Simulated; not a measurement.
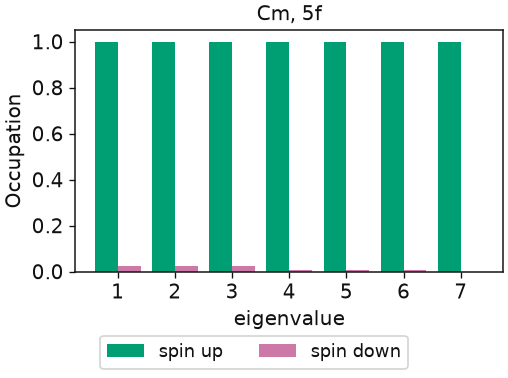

Eigenvalues of the local occupation matrix of the f shell (Löwdin-orthogonalised atomic projectors).

The material is CmF3, space group Pm-3m, 4 atoms in the cell, ReO3 type.

DFT PBE+U, scalar-relativistic, plane waves, PAW, Ueff = 4 eV on Cm f, spin-polarised, 4×4×4 k mesh, 420 eV cutoff.

### How many states of the shell are filled, counting eigenvalues over 0.6?

Counting eigenvalues over 0.6 as filled, Cm has 7 filled f states (f⁷), 7 up and 0 down; the eigenvalues sum to 7.1.

The run may have settled in a state above the lowest, so this need not be the ground state. The structure was built from a prototype or by substitution, so it need not be a known phase. The k mesh is coarse for this system. Spin-orbit coupling is left out, which matters for Cm.

Timing: the run behind this (4 atoms in its input, 3 SCF iterations) took 12 s (wall time) on 2 threads (processor not recorded). The program was a development build.
